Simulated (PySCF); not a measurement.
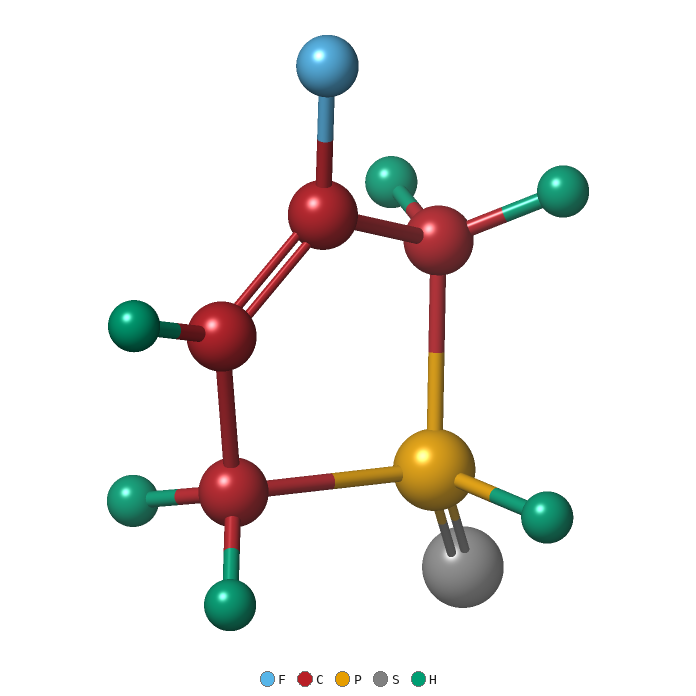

Computed geometry: GFN2-xTB optimisation. No frequency run is at hand to confirm it as a minimum. Properties computed with PBE0/def2-SVPD, gas phase (PySCF 2.14.0). Excitations: vertical, linear response.

Estimate the HOMO energy (Kohn–Sham orbital).

Answer. −6.88 eV.

Estimate the mean static polarisability.

Answer. 90.6 bohr³.

What is the lowest vertical singlet excitation?

Answer. 5.38 eV.

Give the HOMO–LUMO gap at this level.

Answer. 6.50 eV.

The geometry is semi-empirical. Around P such bond lengths and angles can be off by a tenth of an ångström or more and by several degrees, and values that hang on the shape move with them.

The TDDFT PBE0/def2-SVPD run behind this (13 atoms in its input) took 93 s of wall time on one thread (processor not recorded).
